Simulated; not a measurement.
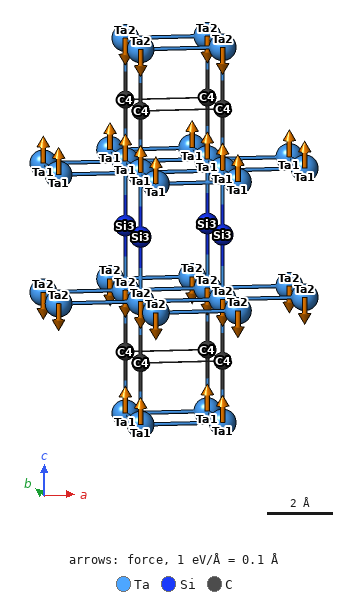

Starting geometry of crystalline Ta2SiC (a generated structure, set up in P4/mmm) (coarse preliminary run) with the computed forces as orange arrows. The picture is a ball-and-stick view of the cell of the calculation, seen slightly off an axis.

Level of theory: DFT PBE, scalar-relativistic, plane waves, PAW. Set-up: plane-wave cutoff 420 eV; k-point mesh 6 × 6 × 2; occupations gaussian; smearing width 0.1 eV; no spin polarisation; cell and atoms relaxed; force threshold 0.04 eV/Å; at most 70 steps.

Q: What follows when this structure is relaxed?

A: It isn't relaxed: the largest force vector, on Ta atoms, is 8.77 eV/Å. The atoms end up moving mostly along the starting forces (cosine between the two patterns 1.00). The energy falls by 5.637 eV per cell of the calculation in 8 accepted moves (10 points after the start). The largest force component goes from 8.8 to 0.0012 eV/Å. Pressure: 72.86 GPa at the start and 0.03 GPa at the end. At 2 points the geometry stayed and the basis and grid were re-selected for the new cell (energy shift of 54.1 meV per cell of the calculation at most each time). The largest moves relative to the cell, 0.27 Å, are those of Ta1 and Ta2. Ta2 goes along −c. Si and C stay in place. The volume changes by +30.8 %, with a = b 2.600 → 2.720 Å (+4.6 %), c 7.932 → 9.480 Å (+19.5 %). Near-neighbour distances that change, for instance: Ta1–Si3 2.028 → 2.695 Å, Ta1–Ta1 2.600 → 2.720 Å, Ta1–C4 1.938 → 2.045 Å. The space group stays P4/mmm (No. 123).

Limits of the set-up: the k-point mesh may be coarse for a cell with partly filled bands.

Time and hardware: the PBE cell relaxation behind this (4 atoms in its input) needed 19 s of wall time on one thread of Intel Xeon Platinum 8488C (Sapphire Rapids), with a peak memory of 0.4 GiB. Command: `dft run input.yaml --threads 1 --pin off --max-ram 2048MiB --backend cpu --events-out ev --progress --plain --runs-dir out`. The host was shared, and the program was a development build.
